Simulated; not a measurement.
**Nudged elastic band, with input and output: Si2NH6OF (part 2 of 2)**

The same run, continued: Si2NH6OF; RKS CAM-B3LYP-D4/def2-SVP. It belongs to a series of runs on one base structure; here: band between the two ends.

Geometry of the input (Å):
```
N  -1.4381  -0.3608  -0.6499
Si 0.2288  -0.0301  -1.1041
Si 1.1626  0.2235  1.0345
O  -0.1801  0.1006  1.9868
F  1.8323  1.6988  1.1581
H  -1.6417  -1.2789  -0.2613
H  -2.1729  -0.1070  -1.3050
H  0.8697  -1.0665  -1.9703
H  0.2104  1.2524  -1.8590
H  2.1868  -0.7294  1.5197
H  -0.9925  0.2404  1.4712
```

Output, continued:
```
NEB iter  31: max|band force component| = 3.104e-2 eV/Å  barrier→ = 0.1286 eV  barrier← = 0.1285 eV  CI = image 3  Δτ_max = 0.0174 Å  (121 SCF iters)
the calculation of the forces begins
reference -22098.51187812 eV, -812.1053326116 hartree; 29, 29 occupied and 79, 79 virtual orbitals, 1106 factors
1106 factors; integrals over basis functions are off by at most 6.0e-4 eV
399 factors; integrals over basis functions are off by at most 6.4e-7 eV
mean field evaluation 1088: about -22098.3953 eV, gradient 7.6e-3 eV
mean field -22098.39531923 eV, -812.1010491514 hartree, gradient 4.5e-5 eV, S^2 0.000000; 1 other end points of the search recorded, 0 dependent functions left out
the calculation of the forces begins
reference -22098.39545472 eV, -812.1010541304 hartree; 29, 29 occupied and 79, 79 virtual orbitals, 1106 factors
NEB iter  32: max|band force component| = 1.543e-2 eV/Å  barrier→ = 0.1285 eV  barrier← = 0.1284 eV  CI = image 3  Δτ_max = 0.0000 Å  (254 SCF iters)
```

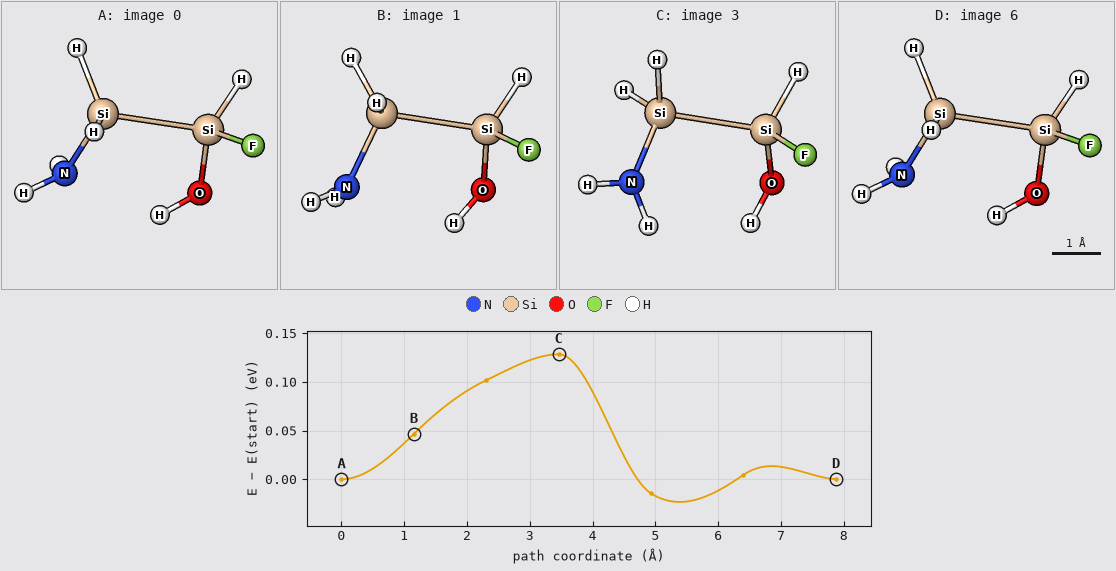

Fig. 1: Images of the last band (counted from 0; ball-and-stick, seen at a tilt) above the energy along the path; the line is a cubic interpolation that uses the forces. The highest image is number 3, 0.129 eV above the start and 0.128 eV above the end (the climbing image); start and end have the same energy. The path is 7.87 Å long. The band converged in 32 iterations.

```
Total energy: -22098.60126455 eV, -812.1086175024 hartree
Atom 0 at    -1.513155     0.103686    -1.110304 Å, force    -0.001408     0.000169     0.000363 eV/Å
Atom 1 at     0.172908    -0.276634    -1.083366 Å, force    -0.006211    -0.003333    -0.001107 eV/Å
Atom 2 at     1.055187     0.344692     0.997115 Å, force    -0.005546     0.010283    -0.008803 eV/Å
Atom 3 at     0.436614    -0.544790     2.245989 Å, force     0.003216    -0.007408     0.012770 eV/Å
Atom 4 at     0.693272     1.914475     1.226222 Å, force     0.000594    -0.000824     0.003466 eV/Å
Atom 5 at    -2.081657     0.155396    -0.275030 Å, force     0.006013    -0.001140     0.002185 eV/Å
Atom 6 at    -2.081733    -0.021482    -1.939797 Å, force     0.003474     0.001362    -0.002006 eV/Å
Atom 7 at     0.499141    -1.725568    -1.286199 Å, force    -0.000078    -0.001324    -0.001094 eV/Å
Atom 8 at     0.874465     0.456463    -2.176559 Å, force     0.001219    -0.000355     0.001070 eV/Å
Atom 9 at     2.525582     0.199148     1.100326 Å, force    -0.000825    -0.000898    -0.001205 eV/Å
Atom 10 at    -0.515122    -0.662386     2.322403 Å, force    -0.000447     0.003467    -0.005637 eV/Å
Dipole moment:    -0.521868    -0.259542    -0.149937 e Å
this run last wrote the band of iteration 32 to [file]; this run last wrote the band within `neb.f_tol` of iteration 29 to [file]
```

The last band as extended XYZ (Å, eV, eV/Å):
```
11
Properties=species:S:1:pos:R:3:forces:R:3 image=0 energy=-22098.72964
N    -1.4381   -0.3608   -0.6499   -0.0032   0.0010   0.0113
Si    0.2288   -0.0301   -1.1041    0.0048   0.0020  -0.0080
Si    1.1626    0.2235    1.0345    0.0064  -0.0055   0.0000
O    -0.1801    0.1006    1.9868   -0.0018   0.0071  -0.0085
F     1.8323    1.6988    1.1581   -0.0035  -0.0005   0.0013
H    -1.6417   -1.2789   -0.2613   -0.0015  -0.0015  -0.0006
H    -2.1729   -0.1070   -1.3050    0.0009  -0.0006  -0.0046
H     0.8697   -1.0665   -1.9703    0.0010   0.0005   0.0014
H     0.2104    1.2524   -1.8590   -0.0003   0.0002   0.0008
H     2.1868   -0.7294    1.5197   -0.0006  -0.0002  -0.0006
H    -0.9925    0.2404    1.4712   -0.0021  -0.0025   0.0075
11
Properties=species:S:1:pos:R:3:forces:R:3 image=1 energy=-22098.68309
N    -1.4834   -0.1749   -0.7510    0.0090  -0.0113   0.0058
Si    0.2303   -0.1195   -1.1079   -0.0038   0.0107   0.0117
Si    1.1564    0.2570    1.0085    0.0146  -0.0100  -0.0003
O     0.0063   -0.2526    2.0832   -0.0231   0.0188  -0.0139
F     1.3901    1.8589    1.1676    0.0196  -0.0022  -0.0064
H    -1.8583   -1.0189   -0.3275    0.0106  -0.0249  -0.0011
H    -2.1274    0.1584   -1.4627   -0.0034  -0.0002   0.0210
H     0.7743   -1.3559   -1.7539    0.0051   0.0106  -0.0117
H     0.4474    1.0179   -2.0424   -0.0147   0.0081  -0.0001
H     2.4261   -0.4061    1.3811   -0.0034  -0.0149   0.0143
H    -0.8962   -0.0212    1.8259   -0.0106   0.0153  -0.0193
11
Properties=species:S:1:pos:R:3:forces:R:3 image=2 energy=-22098.62789
N    -1.5258   -0.0181   -0.9743    0.0140  -0.0105  -0.0009
Si    0.1969   -0.2078   -1.1065   -0.0073   0.0100   0.0076
Si    1.0994    0.2980    0.9944    0.0008  -0.0061  -0.0012
O     0.2389   -0.4265    2.2091   -0.0088   0.0069   0.0009
F     1.0210    1.9127    1.1762    0.0101   0.0000  -0.0027
H    -2.0428   -0.5674   -0.2961   -0.0006  -0.0194  -0.0027
H    -2.0784    0.1064   -1.8165   -0.0010   0.0059   0.0059
H     0.6725   -1.5699   -1.5163    0.0033   0.0051  -0.0084
H     0.6738    0.7491   -2.1425   -0.0071   0.0044  -0.0037
H     2.5078   -0.1136    1.2008    0.0010  -0.0091   0.0032
H    -0.6978   -0.2198    2.2925   -0.0045   0.0127   0.0020
11
Properties=species:S:1:pos:R:3:forces:R:3 image=3 energy=-22098.60113
N    -1.5132    0.1037   -1.1103   -0.0014   0.0002   0.0004
Si    0.1729   -0.2766   -1.0834   -0.0062  -0.0033  -0.0011
Si    1.0552    0.3447    0.9971   -0.0055   0.0103  -0.0088
O     0.4366   -0.5448    2.2460    0.0032  -0.0074   0.0128
F     0.6933    1.9145    1.2262    0.0006  -0.0008   0.0035
H    -2.0817    0.1554   -0.2750    0.0060  -0.0011   0.0022
H    -2.0817   -0.0215   -1.9398    0.0035   0.0014  -0.0020
H     0.4991   -1.7256   -1.2862   -0.0001  -0.0013  -0.0011
H     0.8745    0.4565   -2.1766    0.0012  -0.0004   0.0011
H     2.5256    0.1991    1.1003   -0.0008  -0.0009  -0.0012
H    -0.5151   -0.6624    2.3224   -0.0004   0.0035  -0.0056
11
Properties=species:S:1:pos:R:3:forces:R:3 image=4 energy=-22098.74415
N    -1.4617   -0.1621   -0.7140    0.0172  -0.0083   0.0090
Si    0.2495   -0.2153   -1.0900   -0.0055   0.0087  -0.0022
Si    1.1173    0.3562    1.0001   -0.0011  -0.0075   0.0081
O     0.1675   -0.5007    2.0451   -0.0147   0.0076  -0.0197
F     0.8680    1.9536    1.2042    0.0076   0.0000  -0.0021
H    -1.8559    0.7375   -0.4502    0.0072   0.0184  -0.0074
H    -2.1085   -0.6387   -1.3369    0.0004  -0.0235   0.0245
H     0.5614   -1.6312   -1.4330    0.0027   0.0041  -0.0030
H     0.7057    0.6359   -2.2306   -0.0082   0.0071  -0.0048
H     2.5338    0.0985    1.3401   -0.0004  -0.0048   0.0074
H    -0.7116   -0.6907    1.6860   -0.0053  -0.0020  -0.0099
11
Properties=species:S:1:pos:R:3:forces:R:3 image=5 energy=-22098.72511
N    -1.4451   -0.3057   -0.6051    0.0030   0.0023  -0.0010
Si    0.2469   -0.0956   -1.0774   -0.0040  -0.0019   0.0000
Si    1.1813    0.3154    1.0352    0.0016  -0.0008  -0.0002
O    -0.0774   -0.1681    1.9816    0.0010  -0.0064  -0.0006
F     1.4747    1.9042    1.2192   -0.0128   0.0087   0.0003
H    -2.0725    0.4827   -0.7418    0.0040   0.0161   0.0160
H    -1.9108   -1.1538   -0.9167   -0.0080   0.0070  -0.0186
H     0.7081   -1.3806   -1.6753   -0.0042  -0.0103   0.0108
H     0.4187    0.9909   -2.0841    0.0079  -0.0091  -0.0074
H     2.4238   -0.3757    1.4489    0.0060   0.0123  -0.0018
H    -0.8822   -0.2707    1.4363    0.0056  -0.0178   0.0024
11
Properties=species:S:1:pos:R:3:forces:R:3 image=6 energy=-22098.72950
N    -1.4390   -0.3507   -0.6468   -0.0140  -0.0101  -0.0090
Si    0.2305   -0.0328   -1.1037    0.0067  -0.0001   0.0009
Si    1.1644    0.2230    1.0345   -0.0068   0.0061   0.0032
O    -0.1770    0.0835    1.9864    0.0129   0.0015   0.0012
F     1.8156    1.7063    1.1618    0.0027  -0.0025   0.0005
H    -2.1703   -0.0847   -1.3013    0.0031   0.0039  -0.0004
H    -1.6525   -1.2718   -0.2706    0.0096   0.0009   0.0045
H     0.8659   -1.0791   -1.9622   -0.0064   0.0020  -0.0014
H     0.2186    1.2449   -1.8667    0.0016  -0.0004   0.0018
H     2.1995   -0.7191    1.5170   -0.0012  -0.0017   0.0003
H    -0.9903    0.2236    1.4724   -0.0082   0.0004  -0.0015
```

Results in brief:

```csv
quantity,value
outcome,converged
"highest image above the start",0.129 eV
"highest image above the end",0.128 eV
wall time,5.4 min (CPU time 10 min)
peak memory,0.32 GiB
```

Notes:

Whether the highest image is a saddle point, and of what order, was not checked.

Hardware: 2 threads of Intel Xeon Platinum 8488C (Sapphire Rapids). The host was shared, and the program was a development build.
